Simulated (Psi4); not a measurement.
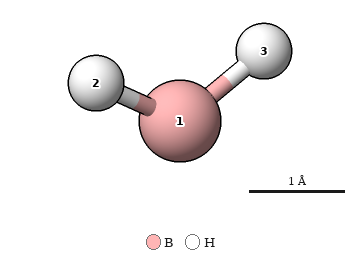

Figure 1. The starting structure (ball-and-stick view, seen at a tilt; atoms are numbered from 1 in the order of the input).

**BH2: geometry relaxation (part 1 of 4)**

- system: BH2, multiplicity 2
- method: r2SCAN/def2-SVP, UKS, dispersion D4 (Psi4 1.11)

### The input (job.in)
```
memory 1600 MB

molecule {
  0 2
  B
  H 1 1.193489
  H 1 1.193451 2 119.99514
  symmetry c1
}

set {
  reference    uks
  geom_maxiter 50
}

optimize('r2scan-d4/def2-SVP')
```

Machine: 1 thread of Intel Xeon @ 2.50GHz (Skylake/Cascade Lake), 96 GiB of memory available, shared host.

Run as:
```bash
psi4 -n 1 job.in job.out
```

### What the program printed
```
Psi4 1.11 release

gradient() will perform analytic gradient computation.

   => Loading Basis Set <=

    Name: DEF2-SVP
    Role: ORBITAL
    Keyword: BASIS

   => R2SCAN-D4(BJ,EEQ)ATM: Empirical Dispersion <=

        a1 =       0.515592
        a2 =       5.773429
       alp =      16.000000
        s6 =       1.000000
        s8 =       0.601875
        s9 =       1.000000
        ga =       3.000000
        gc =       2.000000
        wf =       6.000000

         ---------------------------------------------------------
                                   SCF
                              UKS Reference
                        1 Threads,   1525 MiB Core
         ---------------------------------------------------------

  ==> Geometry <==

    Molecular point group: c1
    Full point group: Cs

    Geometry (in Angstrom), charge = 0, multiplicity = 2:

       Center              X                  Y                   Z               Mass
    ------------   -----------------  -----------------  -----------------  -----------------
         B            0.079977050990     0.046182234930     0.000000000000    11.009305360000
         H            0.079977050990    -1.147306765070     0.000000000000     1.007825032230
         H           -0.953632445512     0.642820063217     0.000000000000     1.007825032230

  Running in c1 symmetry.

  Rotational constants: A =     27.78247  B =      7.82922  C =      6.10797 [cm^-1]
  Rotational constants: A = 832897.51526  B = 234714.03258  C = 183112.23303 [MHz]
  Nuclear repulsion =    4.689937907598977

  Charge       = 0
  Multiplicity = 2
  Electrons    = 7
  Nalpha       = 4
  Nbeta        = 3

  ==> Algorithm <==

  SCF Algorithm Type is DF.
  DIIS enabled.
  MOM disabled.
  Fractional occupation disabled.
  Guess Type is SAD.
  Energy threshold   = 1.00e-08
  Density threshold  = 1.00e-08
  Integral threshold = 1.00e-12

  ==> Primary Basis <==

  Basis Set: DEF2-SVP
    Blend: DEF2-SVP
    Number of shells: 12
    Number of basis functions: 24
    Number of Cartesian functions: 25
    Spherical Harmonics?: true
    Max angular momentum: 2

  ==> DFT Potential <==

   => LibXC <=

    Version 7.1.2

   => Composite Functional: R2SCAN-D4BJEEQATM <=

    r2SCAN Meta-GGA XC Functional  (0.1021/acs.jpclett.0c02405)

    Deriv               =              1
    GGA                 =           TRUE
    Meta                =           TRUE

    Exchange Hybrid     =          FALSE
    MP2 Hybrid          =          FALSE

   => Exchange Functionals <=

    1.0000   XC_MGGA_X_R2SCAN

   => Correlation Functionals <=

    1.0000   XC_MGGA_C_R2SCAN

   => LibXC Density Thresholds  <==

    XC_MGGA_C_R2SCAN:  1.00E-15
    XC_MGGA_X_R2SCAN:  1.00E-11

   => Molecular Quadrature <=

    Radial Scheme          =       TREUTLER
    Pruning Scheme         =           NONE
    Nuclear Scheme         =       TREUTLER

    Blocking Scheme        =         OCTREE
    BS radius alpha        =              1
    Pruning alpha          =              1
    Radial Points          =             75
    Spherical Points       =            302
    Total Points           =          65810
    Total Blocks           =            544
    Max Points             =            256
    Max Functions          =             24
    Weights Tolerance      =       1.00E-15

   => Loading Basis Set <=

    Name: (DEF2-SVP AUX)
    Role: JKFIT
    Keyword: DF_BASIS_SCF

  ==> Integral Setup <==

  DFHelper Memory: AOs need 0.001 GiB; user supplied 1.003 GiB.
  SCF_SUBTYPE=INCORE selected. In-core MEM_DF algorithm will be used.
  Using in-core AOs.

  ==> MemDFJK: Density-Fitted J/K Matrices <==

    J tasked:                   Yes
    K tasked:                    No
    wK tasked:                   No
    Memory [MiB]:              1027
    Algorithm:                 Core
    Schwarz Cutoff:           1E-12
    Mask sparsity (%):       0.0000
    Fitting Condition:        1E-10

   => Auxiliary Basis Set <=

  Basis Set: (DEF2-SVP AUX)
    Blend: DEF2-UNIVERSAL-JKFIT
    Number of shells: 37
    Number of basis functions: 111
    Number of Cartesian functions: 129
    Spherical Harmonics?: true
    Max angular momentum: 4

  Cached 100.0% of DFT collocation blocks in 0.114 [GiB].

  Minimum eigenvalue in the overlap matrix is 2.1853015109E-02.
  Reciprocal condition number of the overlap matrix is 5.8735514282E-03.
    Using symmetric orthogonalization.

  ==> Pre-Iterations <==

  SCF Guess: Superposition of Atomic Densities via on-the-fly atomic UHF (no occupation information).

   -------------------------
    Irrep   Nso     Nmo
   -------------------------
     A         24      24
   -------------------------
    Total      24      24
   -------------------------

  ==> Iterations <==

                           Total Energy        Delta E     RMS |[F,P]|

   @DF-UKS iter SAD:   -25.47359740976729   -2.54736e+01   0.00000e+00
   @DF-UKS iter   1:   -25.86079090784837   -3.87193e-01   6.61614e-03 DIIS/ADIIS
   @DF-UKS iter   2:   -25.87932945202508   -1.85385e-02   3.38439e-03 DIIS/ADIIS
   @DF-UKS iter   3:   -25.88499931062000   -5.66986e-03   4.90345e-04 DIIS/ADIIS
   @DF-UKS iter   4:   -25.88512108703011   -1.21776e-04   9.25941e-05 DIIS
   @DF-UKS iter   5:   -25.88512578941139   -4.70238e-06   1.63950e-05 DIIS
   @DF-UKS iter   6:   -25.88512603396372   -2.44552e-07   4.20404e-06 DIIS
   @DF-UKS iter   7:   -25.88512605191120   -1.79475e-08   4.73147e-07 DIIS
   @DF-UKS iter   8:   -25.88512605210512   -1.93921e-10   6.50016e-08 DIIS
   @DF-UKS iter   9:   -25.88512605210839   -3.26850e-12   9.14119e-09 DIIS
  Energy and wave function converged.

  ==> Post-Iterations <==

   Electrons on quadrature grid:
      Nalpha   =    4.0000000188 ; deviation = 1.883e-08
      Nbeta    =    2.9999999767 ; deviation = -2.334e-08
      Ntotal   =    6.9999999955 ; deviation = -4.508e-09

   @Spin Contamination Metric:   2.088163727E-03
   @S^2 Expected:                7.500000000E-01
   @S^2 Observed:                7.520881637E-01
   @S   Expected:                5.000000000E-01
   @S   Observed:                5.000000000E-01

    Orbital Energies [Eh]
    ---------------------

    Alpha Occupied:

       1A     -6.690360     2A     -0.474199     3A     -0.336422
       4A     -0.204562

    Alpha Virtual:

       5A     -0.111378     6A      0.141746     7A      0.147953
       8A      0.195410     9A      0.261208    10A      0.275595
      11A      0.328551    12A      0.666589    13A      0.673563
      14A      0.895047    15A      0.941687    16A      0.957708
      17A      1.298285    18A      1.328458    19A      1.670212
      20A      1.730964    21A      1.863280    22A      2.048805
      23A      2.538694    24A      2.589142

    Beta Occupied:

       1A     -6.678162     2A     -0.447622     3A     -0.326076

    Beta Virtual:

       4A     -0.077393     5A     -0.066366     6A      0.158355
       7A      0.184010     8A      0.227547     9A      0.275120
      10A      0.362987    11A      0.373194    12A      0.680712
      13A      0.700284    14A      0.895251    15A      1.014327
      16A      1.047626    17A      1.325278    18A      1.334334
      19A      1.695384    20A      1.729747    21A      1.857448
      22A      2.061276    23A      2.544291    24A      2.584875

    Final Occupation by Irrep:
              A
    DOCC [     3 ]
    SOCC [     1 ]
    NA   [     4 ]
    NB   [     3 ]

  @DF-UKS Final Energy:   -25.88512605210839

   => Energetics <=

    Nuclear Repulsion Energy =              4.6899379075989769
    One-Electron Energy =                 -42.8875111624082024
    Two-Electron Energy =                  17.0116209169349375
    DFT Exchange-Correlation Energy =      -4.6990779032427614
    Empirical Dispersion Energy =          -0.0000958109913355
    VV10 Nonlocal Energy =                  0.0000000000000000
    Total Energy =                        -25.8851260521083866

  UHF NO Occupations:
  HONO-2 :    2  A 1.9995809
  HONO-1 :    3  A 1.9993751
  HONO-0 :    4  A 1.0000000
  LUNO+0 :    5  A 0.0006249
  LUNO+1 :    6  A 0.0004191
  LUNO+2 :    7  A 0.0000004
  LUNO+3 :    8  A 0.0000000

Computation Completed

Properties will be evaluated at   0.000000,   0.000000,   0.000000 [a0]

Properties computed using the SCF density matrix

 Multipole Moments:

 ------------------------------------------------------------------------------------
     Multipole            Electronic (a.u.)      Nuclear  (a.u.)        Total (a.u.)
 ------------------------------------------------------------------------------------

 L = 1.  Multiply by 2.5417464519 to convert [e a0] to [Debye]
 Dipole X            :          0.7563359           -0.8952958           -0.1389599
 Dipole Y            :          0.4367663           -0.5169828           -0.0802165
 Dipole Z            :         -0.0000000            0.0000000           -0.0000000
 Magnitude           :                                                    0.1604510

 ------------------------------------------------------------------------------------

	total time  =          6 seconds =       0.10 minutes

         ------------------------------------------------------------
                                   SCF GRAD
         ------------------------------------------------------------

  ==> Geometry <==

    Molecular point group: c1
    Full point group: Cs

    Geometry (in Angstrom), charge = 0, multiplicity = 2:

       Center              X                  Y                   Z               Mass
    ------------   -----------------  -----------------  -----------------  -----------------
         B            0.079977050990     0.046182234930     0.000000000000    11.009305360000
         H            0.079977050990    -1.147306765070     0.000000000000     1.007825032230
         H           -0.953632445512     0.642820063217     0.000000000000     1.007825032230

  Nuclear repulsion =    4.689937907598977

  ==> Basis Set <==

  Basis Set: DEF2-SVP
    Blend: DEF2-SVP
    Number of shells: 12
    Number of basis functions: 24
    Number of Cartesian functions: 25
    Spherical Harmonics?: true
    Max angular momentum: 2

  ==> DFJKGrad: Density-Fitted SCF Gradients <==

    Gradient:                    1
    J tasked:                  Yes
    K tasked:                   No
    wK tasked:                  No
    Integrals threads:           1
    Memory [MiB]:             1144
    Schwarz Cutoff:          1E-12
    Fitting Condition:       1E-10

   => Auxiliary Basis Set <=

  Basis Set: (DEF2-SVP AUX)
    Blend: DEF2-UNIVERSAL-JKFIT
    Number of shells: 37
    Number of basis functions: 111
    Number of Cartesian functions: 129
    Spherical Harmonics?: true
    Max angular momentum: 4

   => Molecular Quadrature <=

    Radial Scheme          =       TREUTLER
    Pruning Scheme         =           NONE
    Nuclear Scheme         =       TREUTLER

    Blocking Scheme        =         OCTREE
    BS radius alpha        =              1
    Pruning alpha          =              1
    Radial Points          =             75
    Spherical Points       =            302
    Total Points           =          65810
    Total Blocks           =            544
    Max Points             =            256
    Max Functions          =             24
    Weights Tolerance      =       1.00E-15

  -Total Gradient:
     Atom            X                  Y                   Z
    ------   -----------------  -----------------  -----------------
       1        0.003804450916     0.002215675121    -0.000000000000
       2       -0.006524245317     0.006704405841     0.000000000000
       3        0.002561002773    -0.009011729746     0.000000000000

	total time  =          0 seconds =       0.00 minutes

    			-----------------------------------------

    			 OPTKING 3.0: for geometry optimizations

    			        with contributions from

    			-----------------------------------------

	                            ===> Fragment 1 <==

	 Z (Atomic Numbers)          Masses                          Geom
	       5.000000            11.009305          0.15113472  0.08727178  0.00000000
	       1.000000             1.007825          0.15113472 -2.16809557  0.00000000
	       1.000000             1.007825         -1.80210415  1.21475387  0.00000000

	 - Coordinate -           - BOHR/RAD -       - ANG/DEG -
	 R(1,2)           =         2.255367           1.193489
	 R(1,3)           =         2.255296           1.193451
	 B(2,1,3)         =         2.094310         119.995140

	        --- Internal Coordinate Step in ANG or DEG, aJ/ANG or AJ/DEG ---
	-------------------------------------------------------------------------------
	           Coordinate      Previous         Force          Change          New
	           ----------      --------        ------          ------        ------
	               R(1,2)       1.19349        0.05549        0.01408       1.20757
	               R(1,3)       1.19345        0.05564        0.01412       1.20757
	             B(2,1,3)     119.99514        0.00111        5.17231     125.16745
	-------------------------------------------------------------------------------

	                                 ==> Convergence Check <==

	Measures of convergence in internal coordinates in au.

	Criteria marked as inactive (o), active & met (*), and active & unmet ( ).

	----------------------------------------------------------------------------------------------~
	   Step    Total Energy     Delta E     Max Force     RMS Force      Max Disp      RMS Disp   ~
	----------------------------------------------------------------------------------------------~
	  Convergence Criteria     1.00e-06 *    3.00e-04 *             o    1.20e-03 *             o~
	----------------------------------------------------------------------------------------------~
	     1     -25.88512605   -2.59e+01      1.46e-02      1.01e-02 o    9.03e-02      5.65e-02 o  ~
	----------------------------------------------------------------------------------------------

Next Geometry in Ang
	Fragment 1 (Ang)

	    B   0.0564560067   0.0325859484   0.0000000000
	    H   0.1109364281  -1.1737523354   0.0000000000
	    H  -0.9610707783   0.6828619200   0.0000000000

    Structure for next step:
    Molecular point group: c1
    Full point group: Cs

    Geometry (in Angstrom), charge = 0, multiplicity = 2:

    B
    H             1    1.207568
    H             1    1.207568      2  125.167455

gradient() will perform analytic gradient computation.

  ==> Geometry <==

    Molecular point group: c1
    Full point group: Cs

    Geometry (in Angstrom), charge = 0, multiplicity = 2:

       Center              X                  Y                   Z               Mass
    ------------   -----------------  -----------------  -----------------  -----------------
         B            0.076382408643     0.039620424672     0.000000000000    11.009305360000
         H            0.076382408643    -1.167947449772     0.000000000000     1.007825032230
         H           -0.910770555383     0.735140821875     0.000000000000     1.007825032230

  Running in c1 symmetry.

  Rotational constants: A =     32.00414  B =      7.27848  C =      5.92989 [cm^-1]
  Rotational constants: A = 959459.85110  B = 218203.45805  C = 177773.60961 [MHz]
  Nuclear repulsion =    4.629005762322649

  Charge       = 0
  Multiplicity = 2
  Electrons    = 7
  Nalpha       = 4
  Nbeta        = 3

  ==> Algorithm <==

  SCF Algorithm Type is DF.
  DIIS enabled.
  MOM disabled.
  Fractional occupation disabled.
  Guess Type is READ.
  Energy threshold   = 1.00e-08
  Density threshold  = 1.00e-08
  Integral threshold = 1.00e-12

   => Molecular Quadrature <=

    Radial Scheme          =       TREUTLER
    Pruning Scheme         =           NONE
    Nuclear Scheme         =       TREUTLER

    Blocking Scheme        =         OCTREE
    BS radius alpha        =              1
    Pruning alpha          =              1
    Radial Points          =             75
    Spherical Points       =            302
    Total Points           =          65855
    Total Blocks           =            549
    Max Points             =            256
    Max Functions          =             24
    Weights Tolerance      =       1.00E-15

   => Loading Basis Set <=

    Name: DEF2-SVP
    Role: ORBITAL
    Keyword: BASIS

  Reading orbitals from file scr/job.default.908935.180.npy, no projection.

   => Auxiliary Basis Set <=

  Basis Set: (DEF2-SVP AUX)
    Blend: DEF2-UNIVERSAL-JKFIT
    Number of shells: 37
    Number of basis functions: 111
    Number of Cartesian functions: 129
    Spherical Harmonics?: true
    Max angular momentum: 4

  Cached 100.0% of DFT collocation blocks in 0.114 [GiB].

  Minimum eigenvalue in the overlap matrix is 2.4919850442E-02.
  Reciprocal condition number of the overlap matrix is 6.7855235883E-03.
    Using symmetric orthogonalization.

  ==> Pre-Iterations <==

  SCF Guess: Orbitals guess was supplied from a previous computation.
```

The Psi4 run behind this (3 atoms in its input) needed 24 s on one thread of Intel Xeon Platinum 8259CL (Skylake/Cascade Lake). The machine was shared, so the time is rough.
